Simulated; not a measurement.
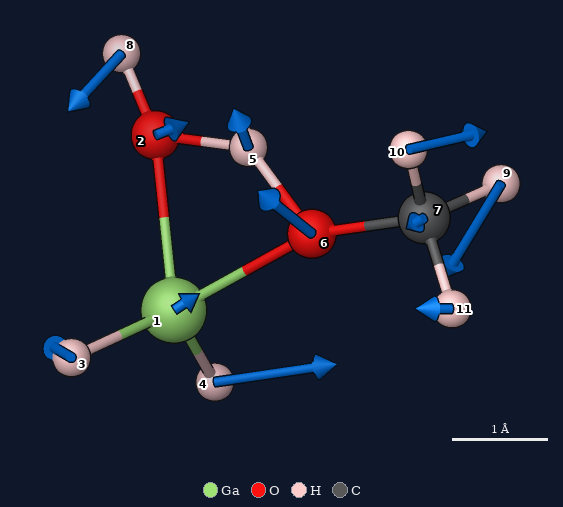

A constrained relaxation of CH7GaO2. The starting structure is drawn; blue arrows show the displacements, 2 times their true length. The two geometries are superimposed by the best rigid fit.

A ball-and-stick model, seen at a tilt.

The reaction that was planned forms Ga1–O6, O2–H5 and breaks Ga1–O2, H5–O6 (atoms numbered from 1 in input order).

Theory: RKS PBE0-D4/def2-SVP. Settings: held fixed: the distance between atoms 1 (Ga) and 6 (O), the distance between atoms 2 (O) and 5 (H), the distance between atoms 1 (Ga) and 2 (O), the distance between atoms 5 (H) and 6 (O), counting from 1; force threshold 0.04 eV/Å; at most 150 steps.

Describe the change and its energy.

The atom that moves furthest after the best rigid fit is H4 (0.72 Å). By element the largest moves are H 0.72 Å, O 0.54 Å, Ga 0.17 Å, C 0.15 Å. Near-neighbour distances that change, for instance: Ga1–H3 1.538 → 1.568 Å, C7–H9 1.094 → 1.107 Å, C7–H10 1.094 → 1.103 Å, O6–C7 1.409 → 1.402 Å. Bond angles that change, for instance: Ga1–O2–H8 163.6° → 120.7°, Ga1–O6–C7 161.5° → 127.9°, H5–O2–H8 122.5° → 114.1°. After 14 accepted moves (17 points after the start) the energy has fallen by 10.7 kcal/mol. The largest force component left free by the constraints goes from 0.94 to 0.029 eV/Å. The line search rejected the trial steps at points 4, 9, 12 of the run, counted from 0. The forces were under the threshold at step 11 (counted from 0), but the run went on from there.

Run time: the PBE0-D4/def2-SVP run behind this (11 atoms in its input) took 22 s (wall time) on 8 threads of Intel Xeon Platinum 8488C. The command was `dft run in.yaml --threads 8 --pin off --events-out ev --progress --plain --max-ram 19148MiB`. The host was shared, and the program was a development build.
